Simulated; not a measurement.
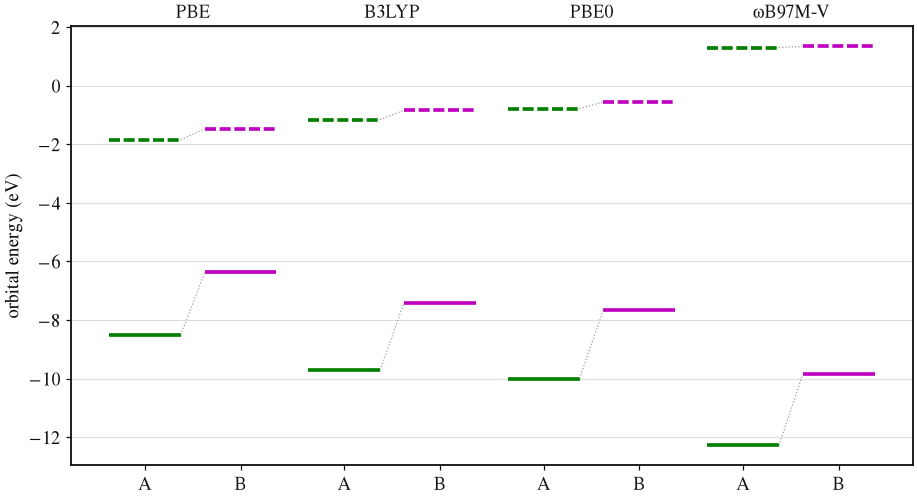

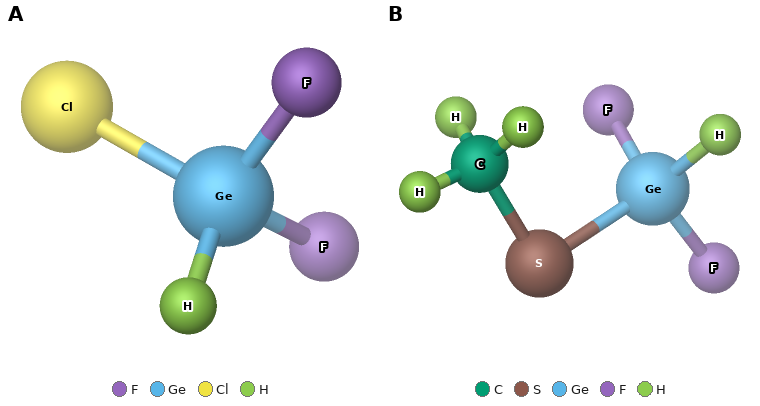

One change: A, GeHClF₂ (SMILES [F][GeH]([F])[Cl]), becomes B, CH₄F₂GeS (SMILES C[S][GeH]([F])[F]). Cl on Ge is replaced by CH₃S (bound through S). HOMO (solid) and LUMO (dashed) computed in def2-TZVPP at PBE0-D4/def2-TZVP geometries, both minima by their frequencies, gas phase. Empty levels above zero depend strongly on the basis.

What does the change do to HOMO and LUMO?

Answer. PBE: the HOMO rises by 2.13 eV, the LUMO rises by 0.37 eV, and the separation goes from 6.67 to 4.90 eV. B3LYP: the HOMO rises by 2.30 eV, the LUMO rises by 0.32 eV, and the separation goes from 8.55 to 6.57 eV. PBE0: the HOMO rises by 2.35 eV, the LUMO rises by 0.22 eV, and the separation goes from 9.22 to 7.09 eV. ωB97M-V: the HOMO rises by 2.42 eV, the LUMO rises by 0.04 eV, and the separation goes from 13.58 to 11.20 eV.

Do the functionals agree on the effect?

Answer. They agree on the direction for both levels; the HOMO shift lies between 2.13 and 2.42 eV and the LUMO shift between 0.04 and 0.37 eV, while the separations themselves differ by up to 6.9 eV between functionals.

Known limits of this run: one conformer of each flexible molecule.
